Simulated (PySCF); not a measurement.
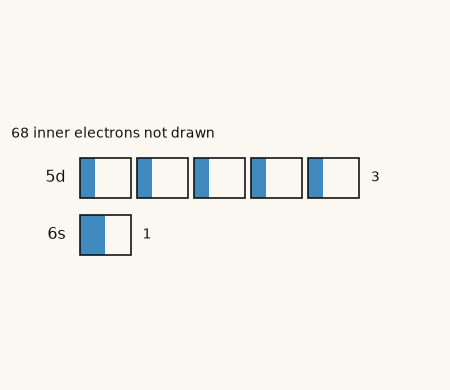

*The outer shells of the nominal configuration: a box for each of the 2l + 1 orbitals, shaded by the share of the shell that is filled, with the electron count at the right.*

# W²⁺: atomic calculation

System: W²⁺, configuration 1s2 2s2 2p6 3s2 3p6 3d10 4s2 4p6 4d10 4f14 5s2 5p6 5d3 6s1, multiplicity 3.
Method: unrestricted r2SCAN, ANO-RCC-VTZP, spin-free X2C-1e, Gaussian nucleus (PySCF).

## Results in brief

- outcome: converged
- total energy: −16142.0964 hartree
- ⟨S²⟩: 3.002
- ⟨L²⟩: 12.01
- SCF iterations: 7
- hardware: 1 CPU thread, shared host
- CPU time: 6.3 s (integrals apart)

## Remarks

The driver held the occupations shell by shell, and empty d levels lie below the filled 6s. The script shown fixes the counts by irreducible representation only, so by itself it can fall to another configuration. Radii and densities are those of the two-component orbitals, without the picture-change correction, so the innermost s shells come out slightly too small (about 1 % for 1s near Z = 40, more for heavier atoms). This is not the ground configuration of the species. ⟨S²⟩ is 3.00 where a pure state of this multiplicity has 2.00, so the determinant is spin-contaminated.

## Input file
```python
from pyscf import gto, scf, dft, mp, cc
import basis_set_exchange as bse
mol = gto.M(atom="W 0 0 0", charge=2, spin=2, symmetry="D2h",
            basis=gto.basis.parse(bse.get_basis("ANO-RCC-VTZP", elements=["W"], fmt="nwchem")),
            nucmod="G")
mf = dft.UKS(mol, xc="R2SCAN").sfx2c1e()
mf.irrep_nelec = {'Ag': (9, 10), 'B1g': (3, 2), 'B2g': (3, 2), 'B3g': (3, 2), 'Au': (1, 1), 'B1u': (6, 6), 'B2u': (6, 6), 'B3u': (6, 6)}
mf.kernel()
```

The script is an equivalent of what the driver set up; the driver started from orbitals of its own, so the log can be shorter than this script's would be, and it computed the properties (radii, ⟨L²⟩, response) afterwards. It held the occupations shell by shell, which the script's counts by irreducible representation don't always enforce.

## Log (extracts)
```
damping factor = 0
level_shift factor = 0
DIIS = <class 'pyscf.scf.diis.CDIIS'>
diis_start_cycle = 1
diis_space = 10
diis_damp = 0
SCF conv_tol = 1e-09
SCF conv_tol_grad = None
number electrons alpha = 37  beta = 35
XC functionals = R2SCAN
    J. W. Furness, A. D. Kaplan, J. Ning, J. P. Perdew, and J. Sun.,  J. Phys. Chem. Lett. 11, 8208-8215 (2020)
    J. W. Furness, A. D. Kaplan, J. Ning, J. P. Perdew, and J. Sun.,  J. Phys. Chem. Lett. 11, 9248-9248 (2020)
    J. W. Furness, A. D. Kaplan, J. Ning, J. P. Perdew, and J. Sun.,  J. Phys. Chem. Lett. 11, 8208-8215 (2020)
    J. W. Furness, A. D. Kaplan, J. Ning, J. P. Perdew, and J. Sun.,  J. Phys. Chem. Lett. 11, 9248-9248 (2020)
cycle= 1 E= -16142.0878584475  delta_E= -0.0181  |g|= 0.366  |ddm|= 0.159
cycle= 2 E= -16142.074903154  delta_E= 0.013  |g|= 0.573  |ddm|= 0.106
cycle= 3 E= -16142.096383211  delta_E= -0.0215  |g|= 0.00517  |ddm|= 0.0677
cycle= 4 E= -16142.0963882321  delta_E= -5.02e-06  |g|= 0.00133  |ddm|= 0.00267
cycle= 5 E= -16142.0963885742  delta_E= -3.42e-07  |g|= 7.57e-05  |ddm|= 0.000627
cycle= 6 E= -16142.0963885803  delta_E= -6.1e-09  |g|= 9.93e-06  |ddm|= 0.000153
cycle= 7 E= -16142.0963885804  delta_E= -1.15e-10  |g|= 7.31e-06  |ddm|= 7.67e-05
converged SCF energy = -16142.0963885804  <S^2> = 3.0019763  2S+1 = 3.6066474
```

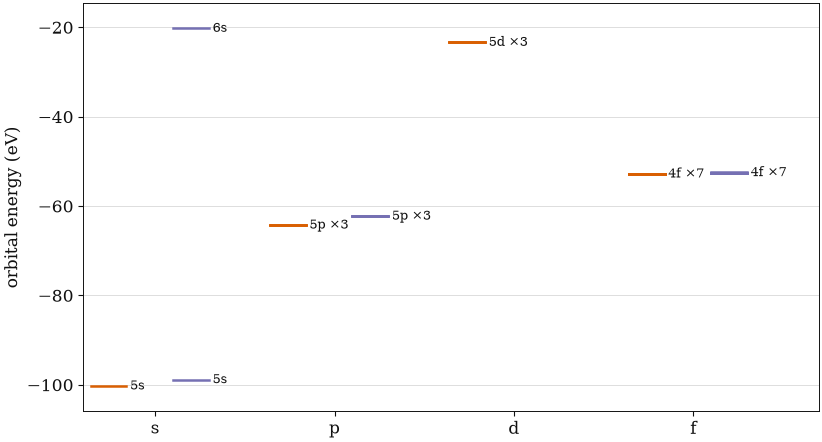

*Orbital energies of the mean field, from the top down to −100.3 eV, by angular momentum, α spin at the left of each column and β at the right; ×n counts the orbitals under one label. Empty levels that the record names by l alone aren't drawn.*

The highest filled orbital is 6s β at −20.2 eV, the lowest empty one d α at −21.7 eV.

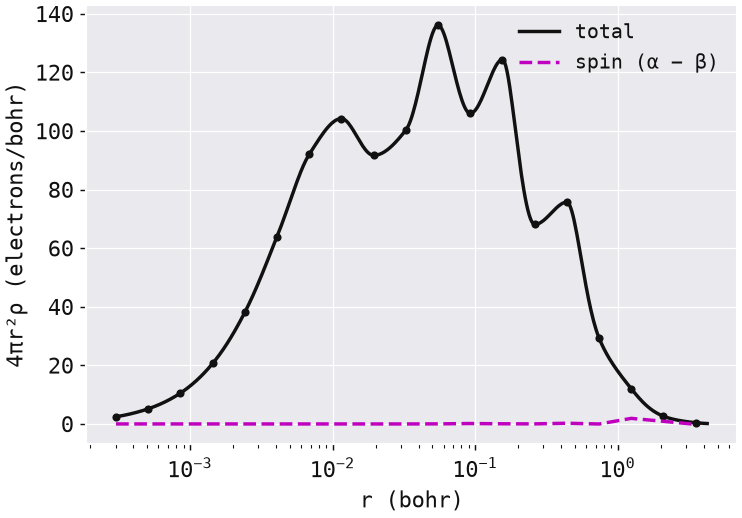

*Spherically averaged radial density 4πr²ρ of the mean field and its spin part; markers are the stored points, which are sparse, and the line is a monotone interpolation between them.*

The largest stored value is 136 electrons/bohr at r = 0.055 bohr. Root-mean-square radii of the shells: 4d 0.551, 4f 0.680, 5s 1.13, 5p 1.32, 5d 1.93, 6s 3.05 bohr.
